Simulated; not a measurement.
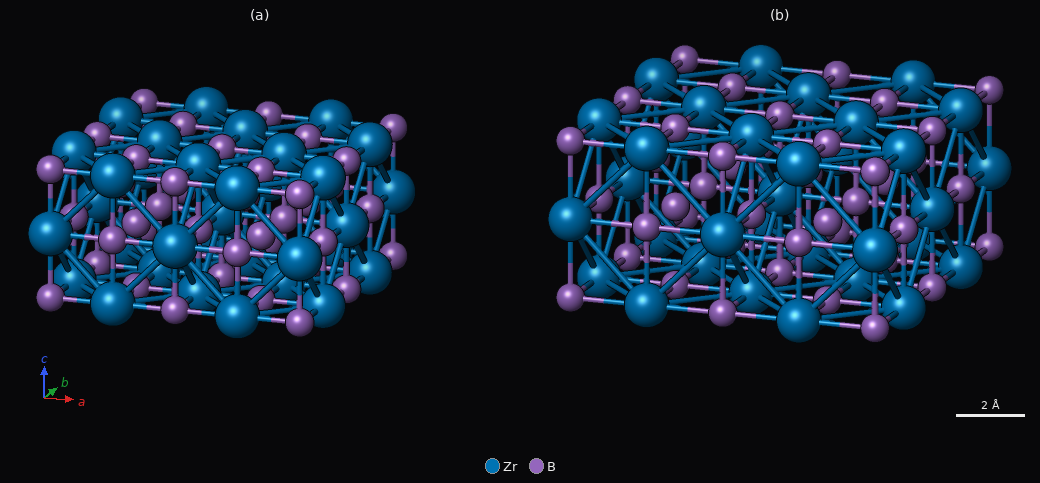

The structure of solid Zr$_{3}$B$_{5}$ (a generated structure, set up in Pm-3m) (coarse preliminary run) before (left) and after (right) a relaxation, at one scale.

A ball-and-stick model of the cell of the calculation, repeated 2 × 2 × 1 with one cell outlined, seen slightly off an axis.

Level of theory: DFT PBE, scalar-relativistic, plane waves, PAW. Set-up: plane-wave cutoff 420 eV; k-point mesh 4 × 4 × 4; occupations gaussian; smearing width 0.1 eV; no spin polarisation; cell and atoms relaxed; force threshold 0.04 eV/Å; at most 70 steps.

Q: Summarise the run.

A: Over 6 accepted moves (8 points after the start) the energy falls by 2628 meV per atom. All forces vanish by symmetry, so only the cell relaxes. The pressure goes from 209.41 to 0.30 GPa. At 2 points the geometry stayed and the basis and grid were re-selected for the new cell (energy shift of 50.9 meV per atom at most each time). No atom moves by more than 0.005 Å relative to the cell. The volume changes by +82.6 %, with a = b = c 3.928 → 4.801 Å (+22.2 %). Among the contacts that change: Zr–Zr 2.778 → 3.395 Å, B–Zr 1.964 → 2.401 Å, B–B 1.964 → 2.401 Å. The space group stays Pm-3m (No. 221).

Limits of the set-up: the k-point mesh may be coarse for a cell with partly filled bands.

Timing: the PBE cell relaxation behind this (8 atoms in its input) needed 19 s (wall time) on one thread of Arm Neoverse V1, with a peak memory of 0.37 GiB. The command was `dft run input.yaml --threads 1 --pin off --max-ram 2048MiB --backend cpu --events-out ev --progress --plain --runs-dir out`. The host was shared, so the time is rough. The program was a development build.
